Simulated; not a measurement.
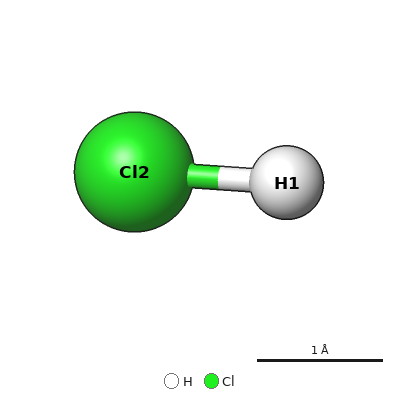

Atoms carry their numbers in the input. The geometry was computed by an optimisation with PBE0-D4/def2-TZVP.

Which atoms are bonded, and how long are the bonds?

| bond | length (Å) |
| --- | --- |
| H1–Cl2 | 1.279 |

Timing: the PBE0-D4/def2-TZVP relaxation behind this (2 atoms in its input) took 0.5 s of wall time on 4 threads of Arm Neoverse V1. The host was shared, so the time is rough. The program was a development build.
